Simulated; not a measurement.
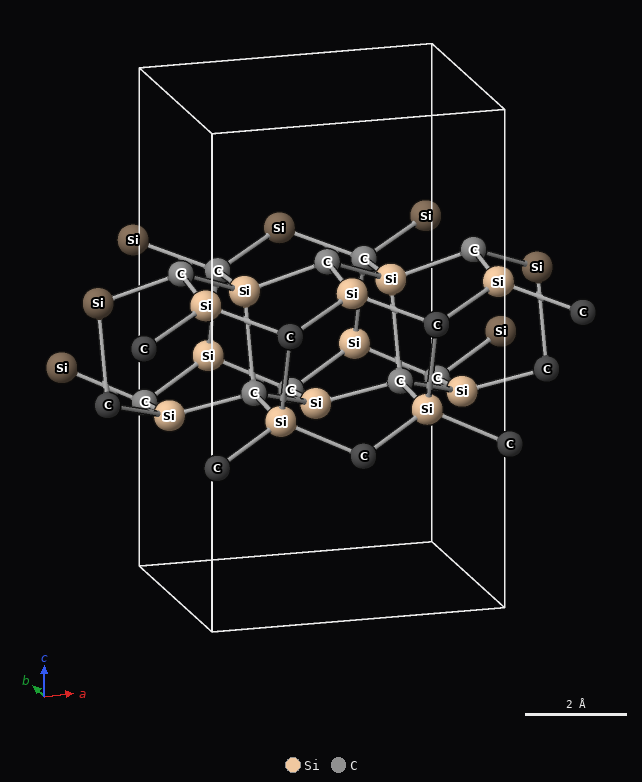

Fig. 1: The structure (ball-and-stick view of the 2 × 1 repeat of the cell, with the vacuum cut short, seen slightly off an axis; neighbours outside the cell are drawn fainter).

**Single-point calculation, with input and output: SiC**

- system: SiC (slab, 8 atoms in the cell)
- method: DFT, LDA, all-electron LAPW

The run did not end well.

## Input file
```yaml
crystal:
  lattice:
    - [3.0563831055, 0.0, 0.0]
    - [0.0, 5.0156571925, 0.0]
    - [0.0, 0.0, 19.5292]
  atoms:
    - { symbol: Si, position: [0.0, 0.5849831755, 0.4240488214] }
    - { symbol: C, position: [0.0, 0.9274150262, 0.4140392509] }
    - { symbol: Si, position: [0.5, 0.0589084385, 0.4482335586] }
    - { symbol: C, position: [0.5, 0.428691866, 0.452299279] }
    - { symbol: Si, position: [0.5, 0.5589086724, 0.5517656569] }
    - { symbol: C, position: [0.5, 0.928692393, 0.547701604] }
    - { symbol: Si, position: [0.0, 0.0849846043, 0.5759510605] }
    - { symbol: C, position: [0.0, 0.4274158241, 0.5859607686] }
  periodic: [true, true, false]
kpoints:
  mp_grid: { grid: [8, 5, 1] }
scf:
  occupations: { method: fermi_dirac, width: 0.02 }
  n_extra_bands: 32
  mixing: { preconditioner: kerker }
hamiltonian:
  xc: lda
  pseudopotentials: { kind: all_electron, lapw: { basis_error: 0.001 } }
output:
  forces: true
  stress: true
  eigenvalues: true
```

Machine: 3 threads of Intel Xeon @ 2.90GHz (Ice Lake), 64 GiB of memory available, shared host.

Launched with:
```bash
dft run input.yaml --threads 3 --pin off --max-ram 8192MiB --backend cpu --events-out ev --progress --plain --runs-dir out
```

## What the program printed
```
Warning: crystal.periodic: the lattice vector that does not repeat stood 0.000° off the slab's normal, 19.529 Å along it as the deck builds it. The run solves the slab on a vector along the normal, 30.515 Å long, with every atom where it was (on the deck's vector they left 16.17 Å outside them, and the widest stretch free of ions among them is 1.86 Å). A fractional position that the run reports is one of the run's cell, which starts as this one, and not of the deck's: it goes into a deck with that cell's vectors. The slab on that cell runs as it stands in a deck that lists each atom with its symbol and moment, types crystal.periodic and leaves out crystal.checkpoint, crystal.saddle_side, crystal.structure_sha256, crystal.space_group, crystal.setting, crystal.reduce_to_primitive, crystal.supercell, crystal.defects and each atom's wyckoff. Where those keys changed the vectors of the plane, lay the indices of each lattice_plane and lattice_line anew on these rows. Along the normal they count this vector already. An outside_sphere can name other atoms there (type this run's as sites). In the order of the run's atom list the slab is: crystal.lattice: [[3.0563831055, 0.0, 0.0], [0.0, 5.0156571925, 0.0], [0.0, 0.0, 30.514979406933683]]; position: [0.0, 0.5849831755, 0.27138587027862043]; position: [0.0, 0.9274150262000002, 0.2649798720440556]; position: [0.5, 0.05890843850000001, 0.2868637955109384]; position: [0.5, 0.428691866, 0.28946580502819325]; position: [0.5, 0.5589086724000001, 0.3531230260074511]; position: [0.5, 0.928692393, 0.35052208366905824]; position: [0.0, 0.08498460430000002, 0.36860137772732143]; position: [0.0, 0.4274158241, 0.37500746402414203];
Warning: the atoms were moved onto the symmetric positions of the space group found under crystal.symmetry.tolerance 1.0e-5 (fractional; no operation is sought that the atoms, as they stand in a round, miss by more than twice it, and no atom is moved by as much as it), and the run uses the moved positions. Before a round's move an operation carried an atom to 1.74e-5 Å from where it should land, the largest such distance. Atom 3 (counting from 0) moved farthest, by 8.72e-6 Å; the longest move in fractions of the cell, of whichever atom, is 0.07 of the tolerance, in 1 round. To run the atoms as typed, lower crystal.symmetry.tolerance until the operations that they miss are no longer found, or set crystal.symmetry.detect: false (a key that needs symmetry detection or time reversal refuses this as the deck is read). The cell that the run holds for the slab and the positions used, fractions of it, in the order of the run's atom list, to be typed as slab_cell_height_set says: crystal.lattice: [[3.0563831055, 0.0, 0.0], [0.0, 5.0156571925, 0.0], [0.0, 0.0, 30.514979406933683]]; position: [0.0, 0.5849838899, 0.27138590806187207]; position: [0.0, 0.9274154251500001, 0.2649798657961793]; position: [0.5, 0.05890855545000008, 0.2868640465379662]; position: [0.5, 0.4286921295, 0.28946552246579005]; position: [0.5, 0.5589085554500001, 0.35312327703447893]; position: [0.5, 0.9286921294999999, 0.35052180110665504]; position: [0.0, 0.08498388989999998, 0.36860141551057307]; position: [0.0, 0.4274154251500001, 0.37500745777626576];
crystal.periodic: the lattice vector that does not repeat stood 0.000° off the slab's normal, 19.529 Å along it as the deck builds it. The run solves the slab on a vector along the normal, 30.515 Å long, with every atom where it was (on the deck's vector they left 16.17 Å outside them, and the widest stretch free of ions among them is 1.86 Å). A fractional position that the run reports is one of the run's cell, which starts as this one, and not of the deck's: it goes into a deck with that cell's vectors. The slab on that cell runs as it stands in a deck that lists each atom with its symbol and moment, types crystal.periodic and leaves out crystal.checkpoint, crystal.saddle_side, crystal.structure_sha256, crystal.space_group, crystal.setting, crystal.reduce_to_primitive, crystal.supercell, crystal.defects and each atom's wyckoff. Where those keys changed the vectors of the plane, lay the indices of each lattice_plane and lattice_line anew on these rows. Along the normal they count this vector already. An outside_sphere can name other atoms there (type this run's as sites). In the order of the run's atom list the slab is: crystal.lattice: [[3.0563831055, 0.0, 0.0], [0.0, 5.0156571925, 0.0], [0.0, 0.0, 30.514979406933683]]; position: [0.0, 0.5849831755, 0.27138587027862043]; position: [0.0, 0.9274150262000002, 0.2649798720440556]; position: [0.5, 0.05890843850000001, 0.2868637955109384]; position: [0.5, 0.428691866, 0.28946580502819325]; position: [0.5, 0.5589086724000001, 0.3531230260074511]; position: [0.5, 0.928692393, 0.35052208366905824]; position: [0.0, 0.08498460430000002, 0.36860137772732143]; position: [0.0, 0.4274158241, 0.37500746402414203];
LAPW: plane waves up to 10.559 Å⁻¹, error target 1.0e-3 eV per atom; small_component_spin mean_spin; C in spheres of 0.798 Å, 6 of its electrons in bands, Dirac shells []; Si in spheres of 0.930 Å, 12 of its electrons in bands, Dirac shells [] (how accurate: hamiltonian.pseudopotentials.lapw.basis_error, Limitations)
scf.n_extra_bands = 32 over 36 filled bands (N_el = 72.0): the run solves 68 bands
Engine: dft, x86_64-unknown-linux-gnu
Pseudopotentials: kind: all_electron
Pseudopotential: Si, LAPW, valence charge 12, lapw/all_electron/scalar/gaussian/Si, Koelling and Harmon's equation, gaussian nucleus
Pseudopotential: C, LAPW, valence charge 6, lapw/all_electron/scalar/gaussian/C, Koelling and Harmon's equation, gaussian nucleus
Functional definition: SPW92
  exchange = slater_x
  correlation = pw_c
Crystal: 8 atoms, lattice volume = 467.788 Å³
Basis set: ecut = 424.7473561521351 eV, 9265 PW (Γ), exchange–correlation at level 2
Bands: 68, of which v1, the nominal top of the filled ones, is band 36 counted from 1 (35 counted from 0)
Symmetry: 4 space group operations
Space group: Pmc21 (ITA 26), of the structure as read, at distance tolerance 7.8e-5 Å
k-points: 15 of 40 (time reversal used)
Non-local potential: Si, projectors of the file, none
Non-local potential: C, projectors of the file, none
Initial density: superposition of atomic densities (neutral atoms: chi_scale 0, normalization atom)
Initial wavefunctions: plane waves of lowest kinetic energy (no species holds an atomic orbital)
Functional: x = slater, c = lda
iter 1 solved again at ethr=4.37e-2 eV; its pass at ethr=1.00e-1 eV (dr2=3.14e1 eV) is discarded
SCF iter   1: F=—  HF=-35584.806974 eV  |F-HF|=—  |Δ(HF+E_count)|=         —  Δρ=6.95e-2  dr2=3.14e1  ethr=4.37e-2  ⟨swp⟩=2.6  Hψ=7271  notcnv=0
SCF iter   2: F=—  HF=-35575.043202 eV  |F-HF|=—  |Δ(HF+E_count)|=    9.76e0  Δρ=2.06e-2  dr2=3.47e0  ethr=4.36e-2  ⟨swp⟩=3.1  Hψ=2850  notcnv=0  defer=1
SCF iter   3: F=—  HF=-35574.366806 eV  |F-HF|=—  |Δ(HF+E_count)|=   6.76e-1  Δρ=1.04e-2  dr2=1.45e0  ethr=4.82e-3  ⟨swp⟩=3.1  Hψ=2584  notcnv=0
SCF iter   4: F=—  HF=-35574.025402 eV  |F-HF|=—  |Δ(HF+E_count)|=         —  Δρ=2.96e-3  dr2=4.41e-1  ethr=2.01e-3  ⟨swp⟩=3.7  Hψ=2994  notcnv=0
the basis was enlarged: its passes take 395.5 KiB over the memory plan, 3 of 3 planned eigensolver slots
SCF iter   5: F=—  HF=-35573.972957 eV  |F-HF|=—  |Δ(HF+E_count)|=   5.24e-2  Δρ=2.04e-3  dr2=2.64e-1  ethr=6.12e-4  ⟨swp⟩=3.3  Hψ=2619  notcnv=0
SCF iter   6: F=—  HF=-35573.920013 eV  |F-HF|=—  |Δ(HF+E_count)|=   5.29e-2  Δρ=1.30e-3  dr2=1.40e-1  ethr=3.67e-4  ⟨swp⟩=3.9  Hψ=3050  notcnv=0
SCF iter   7: F=—  HF=-35573.893531 eV  |F-HF|=—  |Δ(HF+E_count)|=   2.65e-2  Δρ=8.41e-4  dr2=8.14e-2  ethr=1.94e-4  ⟨swp⟩=3.9  Hψ=3281  notcnv=0
SCF iter   8: F=—  HF=-35573.877615 eV  |F-HF|=—  |Δ(HF+E_count)|=   1.59e-2  Δρ=6.37e-4  dr2=5.97e-2  ethr=1.13e-4  ⟨swp⟩=4.5  Hψ=3335  notcnv=0
SCF iter   9: F=—  HF=-35573.873495 eV  |F-HF|=—  |Δ(HF+E_count)|=   4.12e-3  Δρ=5.12e-4  dr2=4.69e-2  ethr=8.29e-5  ⟨swp⟩=4.7  Hψ=3391  notcnv=0
SCF iter  10: F=—  HF=-35573.878371 eV  |F-HF|=—  |Δ(HF+E_count)|=   4.88e-3  Δρ=4.53e-4  dr2=4.18e-2  ethr=6.52e-5  ⟨swp⟩=4.7  Hψ=3174  notcnv=0
SCF iter  11: F=—  HF=-35573.889781 eV  |F-HF|=—  |Δ(HF+E_count)|=   1.14e-2  Δρ=2.96e-4  dr2=3.69e-2  ethr=5.81e-5  ⟨swp⟩=5.3  Hψ=3338  notcnv=0
SCF iter  12: F=—  HF=-35573.894937 eV  |F-HF|=—  |Δ(HF+E_count)|=   5.16e-3  Δρ=2.48e-4  dr2=3.14e-2  ethr=5.13e-5  ⟨swp⟩=5.6  Hψ=3482  notcnv=0
SCF iter  13: F=—  HF=-35573.885105 eV  |F-HF|=—  |Δ(HF+E_count)|=   9.83e-3  Δρ=4.29e-4  dr2=2.00e-2  ethr=4.36e-5  ⟨swp⟩=5.7  Hψ=3659  notcnv=0
SCF iter  14: F=—  HF=-35573.880364 eV  |F-HF|=—  |Δ(HF+E_count)|=   4.74e-3  Δρ=5.21e-4  dr2=1.11e-2  ethr=2.77e-5  ⟨swp⟩=4.8  Hψ=3397  notcnv=0
SCF iter  15: F=—  HF=-35573.882229 eV  |F-HF|=—  |Δ(HF+E_count)|=   1.87e-3  Δρ=6.21e-4  dr2=4.21e-3  ethr=1.55e-5  ⟨swp⟩=4.8  Hψ=3388  notcnv=0
iter 16 solved again at ethr=2.79e-7 eV; its pass at ethr=5.84e-6 eV (dr2=2.01e-4 eV) is discarded
SCF iter  16: F=—  HF=-35573.898569 eV  |F-HF|=—  |Δ(HF+E_count)|=   1.63e-2  Δρ=7.12e-4  dr2=2.01e-4  ethr=2.79e-7  ⟨swp⟩=2.0  Hψ=5251  notcnv=0
SCF iter  17: F=—  HF=-35573.912004 eV  |F-HF|=—  |Δ(HF+E_count)|=   1.34e-2  Δρ=5.92e-4  dr2=8.50e-5  ethr=2.78e-7  ⟨swp⟩=4.1  Hψ=3168  notcnv=0
SCF iter  18: F=—  HF=-35573.919356 eV  |F-HF|=—  |Δ(HF+E_count)|=   7.35e-3  Δρ=5.26e-4  dr2=6.60e-5  ethr=1.18e-7  ⟨swp⟩=3.5  Hψ=2869  notcnv=0
SCF iter  19: F=—  HF=-35573.927053 eV  |F-HF|=—  |Δ(HF+E_count)|=   7.70e-3  Δρ=4.54e-4  dr2=6.21e-5  ethr=9.16e-8  ⟨swp⟩=3.7  Hψ=2944  notcnv=0
SCF iter  20: F=—  HF=-35573.933532 eV  |F-HF|=—  |Δ(HF+E_count)|=   6.48e-3  Δρ=3.81e-4  dr2=5.15e-5  ethr=8.63e-8  ⟨swp⟩=3.7  Hψ=2972  notcnv=0
SCF iter  21: F=—  HF=-35573.940642 eV  |F-HF|=—  |Δ(HF+E_count)|=   7.11e-3  Δρ=2.48e-4  dr2=3.12e-5  ethr=7.15e-8  ⟨swp⟩=4.9  Hψ=3351  notcnv=0
SCF iter  22: F=—  HF=-35573.937552 eV  |F-HF|=—  |Δ(HF+E_count)|=   3.09e-3  Δρ=2.14e-4  dr2=6.75e-6  ethr=4.33e-8  ⟨swp⟩=4.6  Hψ=3288  notcnv=0
SCF iter  23: F=—  HF=-35573.929980 eV  |F-HF|=—  |Δ(HF+E_count)|=   7.57e-3  Δρ=1.93e-4  dr2=2.96e-6  ethr=9.37e-9  ⟨swp⟩=3.3  Hψ=2760  notcnv=0
SCF iter  24: F=—  HF=-35573.926996 eV  |F-HF|=—  |Δ(HF+E_count)|=   2.98e-3  Δρ=1.80e-4  dr2=1.63e-6  ethr=4.11e-9  ⟨swp⟩=4.0  Hψ=3180  notcnv=0
SCF iter  25: F=—  HF=-35573.922949 eV  |F-HF|=—  |Δ(HF+E_count)|=   4.05e-3  Δρ=2.03e-4  dr2=3.10e-7  ethr=2.26e-9  ⟨swp⟩=4.5  Hψ=3324  notcnv=0
SCF iter  26: F=—  HF=-35573.918953 eV  |F-HF|=—  |Δ(HF+E_count)|=   4.00e-3  Δρ=1.89e-4  dr2=3.00e-7  ethr=4.30e-10  ⟨swp⟩=3.0  Hψ=2315  notcnv=0
SCF iter  27: F=—  HF=-35573.917176 eV  |F-HF|=—  |Δ(HF+E_count)|=   1.78e-3  Δρ=1.64e-4  dr2=1.90e-8  ethr=4.17e-10  ⟨swp⟩=4.0  Hψ=2841  notcnv=0
SCF iter  28: F=—  HF=-35573.915743 eV  |F-HF|=—  |Δ(HF+E_count)|=   1.43e-3  Δρ=1.55e-4  dr2=1.78e-8  ethr=2.64e-11  ⟨swp⟩=4.0  Hψ=2584  notcnv=0
SCF iter  29: F=—  HF=-35573.913903 eV  |F-HF|=—  |Δ(HF+E_count)|=   1.84e-3  Δρ=1.49e-4  dr2=1.45e-8  ethr=2.47e-11  ⟨swp⟩=4.0  Hψ=2370  notcnv=0
SCF iter  30: F=—  HF=-35573.910762 eV  |F-HF|=—  |Δ(HF+E_count)|=   3.14e-3  Δρ=1.37e-4  dr2=1.70e-8  ethr=2.02e-11  ⟨swp⟩=4.1  Hψ=2507  notcnv=0
SCF iter  31: F=—  HF=-35573.908548 eV  |F-HF|=—  |Δ(HF+E_count)|=   2.21e-3  Δρ=1.27e-4  dr2=1.79e-8  ethr=2.02e-11  ⟨swp⟩=4.0  Hψ=2405  notcnv=0
SCF iter  32: F=—  HF=-35573.907997 eV  |F-HF|=—  |Δ(HF+E_count)|=   5.51e-4  Δρ=1.26e-4  dr2=1.84e-8  ethr=2.02e-11  ⟨swp⟩=4.0  Hψ=2423  notcnv=0
SCF iter  33: F=—  HF=-35573.906745 eV  |F-HF|=—  |Δ(HF+E_count)|=   1.25e-3  Δρ=1.21e-4  dr2=1.94e-8  ethr=2.02e-11  ⟨swp⟩=3.5  Hψ=2334  notcnv=0
SCF iter  34: F=—  HF=-35573.906911 eV  |F-HF|=—  |Δ(HF+E_count)|=   1.66e-4  Δρ=1.21e-4  dr2=1.93e-8  ethr=2.02e-11  ⟨swp⟩=3.0  Hψ=2309  notcnv=0
SCF iter  35: F=—  HF=-35573.906182 eV  |F-HF|=—  |Δ(HF+E_count)|=   7.28e-4  Δρ=1.19e-4  dr2=2.02e-8  ethr=2.02e-11  ⟨swp⟩=3.5  Hψ=2320  notcnv=0
SCF iter  36: F=—  HF=-35573.907576 eV  |F-HF|=—  |Δ(HF+E_count)|=   1.39e-3  Δρ=1.24e-4  dr2=1.94e-8  ethr=2.02e-11  ⟨swp⟩=3.9  Hψ=2341  notcnv=0
SCF iter  37: F=—  HF=-35573.902879 eV  |F-HF|=—  |Δ(HF+E_count)|=   4.70e-3  Δρ=1.04e-4  dr2=1.53e-8  ethr=2.02e-11  ⟨swp⟩=4.3  Hψ=2623  notcnv=0
SCF iter  38: F=—  HF=-35573.891423 eV  |F-HF|=—  |Δ(HF+E_count)|=   1.15e-2  Δρ=6.02e-5  dr2=1.90e-8  ethr=2.02e-11  ⟨swp⟩=5.1  Hψ=3100  notcnv=0
SCF iter  39: F=—  HF=-35573.841568 eV  |F-HF|=—  |Δ(HF+E_count)|=   4.99e-2  Δρ=1.02e-4  dr2=6.42e-8  ethr=2.02e-11  ⟨swp⟩=6.1  Hψ=4013  notcnv=0  recentre
SCF iter  40: F=—  HF=-35573.826081 eV  |F-HF|=—  |Δ(HF+E_count)|=   1.55e-2  Δρ=1.45e-4  dr2=3.25e-8  ethr=2.02e-11  ⟨swp⟩=4.7  Hψ=2864  notcnv=0
SCF iter  41: F=—  HF=-35573.852201 eV  |F-HF|=—  |Δ(HF+E_count)|=   2.61e-2  Δρ=7.12e-5  dr2=1.15e-7  ethr=2.02e-11  ⟨swp⟩=5.0  Hψ=3120  notcnv=0  recentre
SCF iter  42: F=—  HF=-35573.868017 eV  |F-HF|=—  |Δ(HF+E_count)|=   1.58e-2  Δρ=2.39e-5  dr2=1.51e-7  ethr=2.02e-11  ⟨swp⟩=4.9  Hψ=3039  notcnv=0
SCF iter  43: F=—  HF=-35573.870326 eV  |F-HF|=—  |Δ(HF+E_count)|=   2.31e-3  Δρ=1.65e-5  dr2=1.27e-7  ethr=2.02e-11  ⟨swp⟩=3.5  Hψ=2390  notcnv=0
SCF iter  44: F=—  HF=-35573.877003 eV  |F-HF|=—  |Δ(HF+E_count)|=   6.68e-3  Δρ=5.16e-6  dr2=1.03e-7  ethr=2.02e-11  ⟨swp⟩=5.1  Hψ=3197  notcnv=0
SCF iter  45: F=—  HF=-35573.879299 eV  |F-HF|=—  |Δ(HF+E_count)|=   2.30e-3  Δρ=1.27e-5  dr2=1.92e-7  ethr=2.02e-11  ⟨swp⟩=4.3  Hψ=2872  notcnv=0
SCF iter  46: F=—  HF=-35573.882379 eV  |F-HF|=—  |Δ(HF+E_count)|=   3.08e-3  Δρ=2.36e-5  dr2=2.17e-7  ethr=2.02e-11  ⟨swp⟩=4.7  Hψ=2938  notcnv=0
SCF iter  47: F=—  HF=-35573.882077 eV  |F-HF|=—  |Δ(HF+E_count)|=   3.02e-4  Δρ=2.28e-5  dr2=2.68e-7  ethr=2.02e-11  ⟨swp⟩=3.0  Hψ=2310  notcnv=0
SCF iter  48: F=—  HF=-35573.877485 eV  |F-HF|=—  |Δ(HF+E_count)|=   4.59e-3  Δρ=6.48e-6  dr2=9.39e-8  ethr=2.02e-11  ⟨swp⟩=5.0  Hψ=3430  notcnv=0
Mixer restart at iter 48: flushing history
iteration 48: the SCF's residuals had fallen too slowly under its mixing. It goes on by minimising its free energy, and can end on another state than longer mixing would; under `scf.algorithm: density_mixing` no SCF does so, but by `scf.convergence.dm_fallback`
SCF iter  49: F=—  HF=-35573.875574 eV  |F-HF|=—  |Δ(HF+E_count)|=   1.91e-3  Δρ=7.61e-7  dr2=8.44e-9  ethr=2.02e-11  ⟨swp⟩=4.3  Hψ=3310  notcnv=0
SCF iter  50: F=-35573.875574 eV  HF=-35573.875574 eV  |F-HF|=2.18e-11  |Δ(HF+E_count)|=  9.31e-10  Δρ=9.66e-8  dr2=8.48e-11  ethr=1.17e-11  ⟨swp⟩=3.0  Hψ=2310  notcnv=0
```

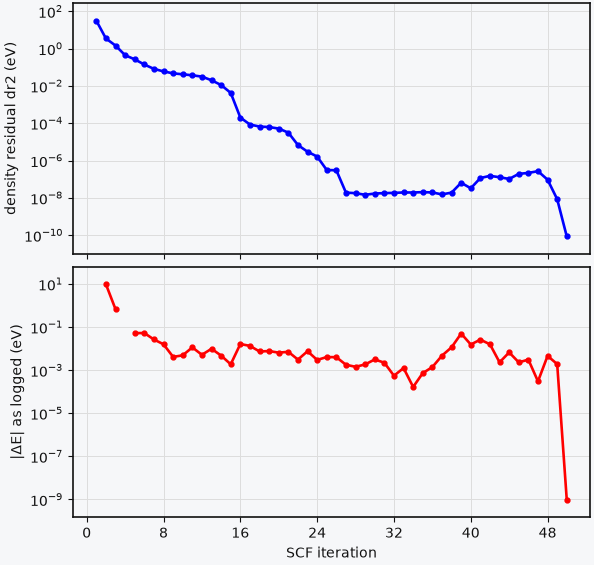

Fig. 2: Convergence of the self-consistent field: density residual dr2 and size of the energy change against the SCF iteration. The run ended after 50 iterations.

## What the run reported

| quantity | value |
| --- | --- |
| outcome | stopped at the time limit |
| wall time | 7.2 min (CPU time 21 min) |
| peak memory | 4.5 GiB |

## What went wrong

Settings chosen away from the usual ones: scf.n_extra_bands = 32, scf.mixing.preconditioner = "kerker". The run was cut off by its time limit, so the output is incomplete. The program warns: the structure was made exactly symmetric.
